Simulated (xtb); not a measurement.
# C2H10GeNO+ (SMILES C[NH2+]C[O][GeH3]) at GFN1-xTB

Aim: a geometry optimisation of C2H10GeNO+. 

The results are computed with xtb 6.7.1 later snapshot.

6 further runs of the same task are left out: 6 set aside as unsound or not needed.

### Step 1. The molecule

C2H10GeNO+ has 15 atoms, charge +1, and is taken as a singlet. As SMILES, `C[NH2+]C[O][GeH3]`. All atoms were displaced at random from a relaxed shape. The run starts from this shape.

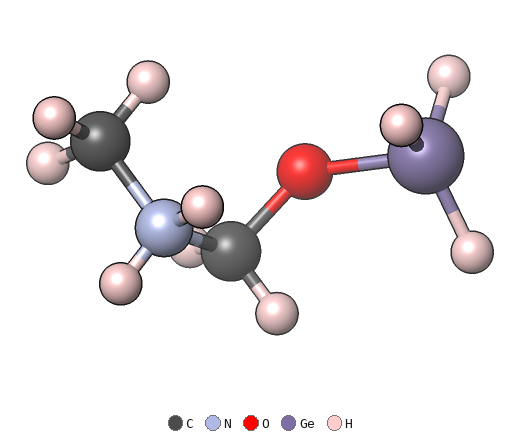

The structure, seen from a chosen angle (carbon dark grey, nitrogen light blue, oxygen red, germanium purple, hydrogen pink).

### Step 2. A geometry optimisation at GFN1-xTB

struc.xyz reads:

```xyz
15
start
C     -1.47910000     0.79743000     1.13615000
N      0.03180000     0.57981000     1.15518000
C      0.37910000    -0.72136000     0.63841000
O      0.05572000    -0.83801000    -0.83188000
Ge     1.08573000    -0.53430000    -2.29848000
H     -1.73545000     1.86026000     1.42875000
H     -1.95882000     0.14422000     1.90910000
H     -1.81190000     0.63796000     0.12225000
H      0.42444000     1.29825000     0.54590000
H      0.31866000     0.62069000     2.09227000
H      1.42489000    -0.97878000     0.65192000
H     -0.35866000    -1.47725000     1.06514000
H      1.10240000     0.92136000    -2.31243000
H      2.35416000    -1.23976000    -1.99775000
H      0.09493000    -1.16887000    -3.19706000
```

Started as:

```bash
$ xtb struc.xyz --gfn 1 -c 1 --opt vtight -P 1 | tee out.txt
```

The log of the run:

```text
* xtb version 6.7.1
[...]
          :  # basis functions                  46          :
[...]
          :  # electrons                        32          :
[...]
          :  Hamiltonian                  GFN1-xTB          :
[...]
          :  net charge                          1          :
          :  unpaired electrons                  0          :
[...]
   *** convergence criteria satisfied after 11 iterations ***
[...]
   *** GEOMETRY OPTIMIZATION CONVERGED AFTER 22 ITERATIONS ***
[...]
   *** convergence criteria satisfied after 3 iterations ***
[...]
         ::                     SUMMARY                     ::
         :::::::::::::::::::::::::::::::::::::::::::::::::::::
         :: total energy             -18.753550480675 Eh    ::
         :: gradient norm              0.000031240772 Eh/a0 ::
         :: HOMO-LUMO gap              5.785470571894 eV    ::
         ::.................................................::
         :: SCC energy               -18.918117034279 Eh    ::
         :: -> electrostatic           0.173091068406 Eh    ::
         :: repulsion energy           0.169551532080 Eh    ::
         :: dispersion energy         -0.004984978476 Eh    ::
         :: halogen bond corr.         0.000000000000 Eh    ::
         :: add. restraining           0.000000000000 Eh    ::
         :: total charge               1.000000000000 e     ::
         :::::::::::::::::::::::::::::::::::::::::::::::::::::
[...]
        16        2.0000           -0.6206446             -16.8886 (HOMO)
        17                         -0.4080325             -11.1031 (LUMO)
[...]
     #   Z sym  total        # sym  WBO       # sym  WBO       # sym  WBO
 ---------------------------------------------------------------------------
     1   6      3.893 --     7      0.985     6      0.983     8      0.977
                             2      0.919
     2   7      3.598 --     1      0.919     9      0.916    10      0.914
                             3      0.847
     3   6      3.867 --     4      1.050    12      0.968    11      0.967
                             2      0.847
     4   8      2.116 --     3      1.050     5      0.906
     5  32      3.594 --     4      0.906    13      0.896    14      0.895
                            15      0.893
     6   1      0.993 --     1      0.983
     7   1      0.992 --     1      0.985
     8   1      0.996 --     1      0.977
     9   1      0.945 --     2      0.916
[...]
          | TOTAL ENERGY              -18.753550480675 Eh   |
          | GRADIENT NORM               0.000031240772 Eh/α |
          | HOMO-LUMO GAP               5.785470571894 eV   |
           -------------------------------------------------
[...]
```

Standard error:

```text
normal termination of xtb
```

It also wrote xtbopt.xyz:

```text
15
 energy: -18.753550480675 gnorm: 0.000031240772 xtb: 6.7.1
C           -1.46738169791544        0.82718104212922        1.12538637561450
N           -0.01174261689922        0.56002914879575        1.11849717095142
C            0.31698217010574       -0.83313651522002        0.58644323972028
O            0.00496096592323       -0.87325966127504       -0.73395557586876
Ge           1.01885730796065       -0.50890619779896       -2.25401069204584
H           -1.63026049324041        1.86358759038706        1.41443329633823
H           -1.94671142446260        0.15648073992397        1.83600866522938
H           -1.85376453675121        0.64907819486162        0.12260965441404
H            0.44284460005609        1.22005893368253        0.49127529620160
H            0.37107656143358        0.66447912336620        2.05568153321336
H            1.38272991592027       -0.98507800196851        0.81326239933114
H           -0.29803333058155       -1.53264047551775        1.16639798375961
H            1.09147262106714        0.97957588701876       -2.35131441348288
H            2.35190560109751       -1.12801278487363       -2.01612554107167
H            0.15496435628616       -1.15778702351127       -3.26711939230425
```

Run time: 0.25 s. Hardware: 1 thread of Arm Neoverse V1, shared host.

Steps, from the record of the run:

```
step  energy from the first frame kept (eV)
   0                                 0.0000
   1                                -0.5769
   2                                -0.7529
   3                                -0.7677
   4                                -0.7751
   5                                -0.7761
   6                                -0.7766
   7                                -0.7768
   8                                -0.7769
   9                                -0.7770
  10                                -0.7771
  11                                -0.7771
  12                                -0.7771
  13                                -0.7771
  14                                -0.7772
  15                                -0.7772
  16                                -0.7772
  17                                -0.7772
  18                                -0.7772
  19                                -0.7772
  20                                -0.7772
  21                                -0.7772
```

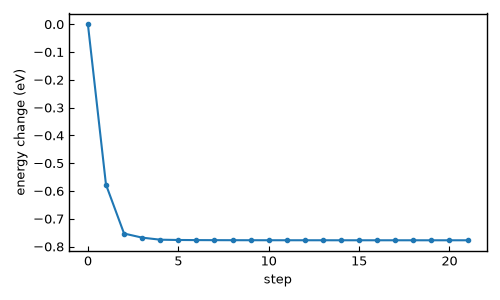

Energy along the run.

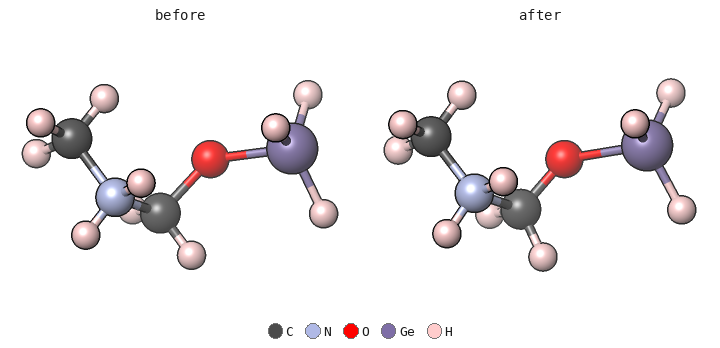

Before and after, at one scale.

After the run. Bond lengths: C1–N2 1.480 Å, N2–C3 1.527 Å, C3–O4 1.357 Å, O4–Ge5 1.863 Å, C1–H6 1.088 Å, C1–H7 1.088 Å, C1–H8 1.089 Å, N2–H9 1.018 Å, N2–H10 1.018 Å, C3–H11 1.100 Å, C3–H12 1.097 Å, Ge5–H13 1.493 Å, Ge5–H14 1.489 Å, Ge5–H15 1.481 Å. Some angles: C1–N2–C3 112.2°, N2–C3–O4 108.4°, C3–O4–Ge5 131.5°, C1–N2–H9 109.0°, C1–N2–H10 110.3°, C3–N2–H9 106.3°, C3–N2–H10 109.5°, N2–C1–H6 108.7°, N2–C1–H7 109.0°, N2–C1–H8 108.4°.

### Step 3. Summary of results

Level: GFN1-xTB.

```
               quantity          value
total energy at the end   -18.75355 Eh
            HOMO energy      -16.89 eV
            LUMO energy      -11.10 eV
          HOMO–LUMO gap        5.79 eV
      dispersion energy  -13.09 kJ/mol
```

At the final geometry: Bond lengths: C1–N2 1.480 Å, N2–C3 1.527 Å, C3–O4 1.357 Å, O4–Ge5 1.863 Å, C1–H6 1.088 Å, C1–H7 1.088 Å, C1–H8 1.089 Å, N2–H9 1.018 Å, N2–H10 1.018 Å, C3–H11 1.100 Å, C3–H12 1.097 Å, Ge5–H13 1.493 Å, Ge5–H14 1.489 Å, Ge5–H15 1.481 Å. Some angles: C1–N2–C3 112.2°, N2–C3–O4 108.4°, C3–O4–Ge5 131.5°, C1–N2–H9 109.0°, C1–N2–H10 110.3°, C3–N2–H9 106.3°, C3–N2–H10 109.5°, N2–C1–H6 108.7°, N2–C1–H7 109.0°, N2–C1–H8 108.4°. The optimisation took 22 steps and changed the energy by -0.777 eV.
